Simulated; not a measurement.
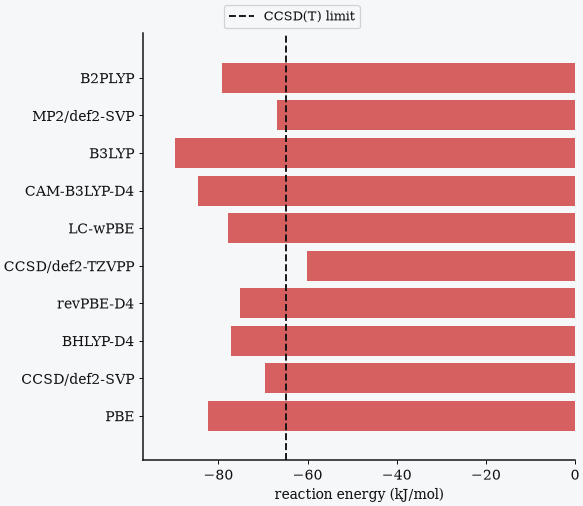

Electronic reaction energy of CH₅SSb ([CH3][SbH][SH]) + HF (F) → SbH₂SF ([F][SbH][SH]) + CH₄ (C) (SMILES in brackets) at several levels (functionals in def2-TZVPP unless a basis is named), isolated molecules at PBE0-D4 triple-zeta geometries, minima by their frequencies, no zero-point or thermal terms. The line is frozen-core CCSD(T) at the basis limit (MP2 extrapolated from triple and quadruple zeta, plus CCSD(T) less MP2 in a smaller set). B2PLYP holds a correlation term that converges slowly with the basis, so part of the distance to the limit is basis error. No dispersion term is added to B2PLYP, B3LYP, LC-wPBE and PBE. The distance of MP2/def2-SVP, CCSD/def2-TZVPP and CCSD/def2-SVP to the limit includes basis error. Core potentials past Kr. The limit lies 5.9 kJ/mol from CCSD(T)/def2-TZVPP, so the line itself is uncertain by a part of that.

Q: Which level comes closest to the line (CCSD(T) limit), and which misses most?

A: Closest MP2/def2-SVP (−66.9 kJ/mol), against −64.9 kJ/mol; farthest B3LYP (−89.7 kJ/mol).

Q: What do zero-point energy and temperature add?

A: Zero-point change 2.8 kJ/mol; at 298.15 K and 1 bar the CCSD(T) limit plus thermal terms gives an enthalpy of reaction of −63.5 and a free energy of −61.7 kJ/mol (harmonic PBE0-D4 modes, ideal gas).

Caveats: outer-core shells are correlated without core-valence functions, which makes the correlated values less sure; spin-orbit coupling is left out, and with Sb it can shift these values.
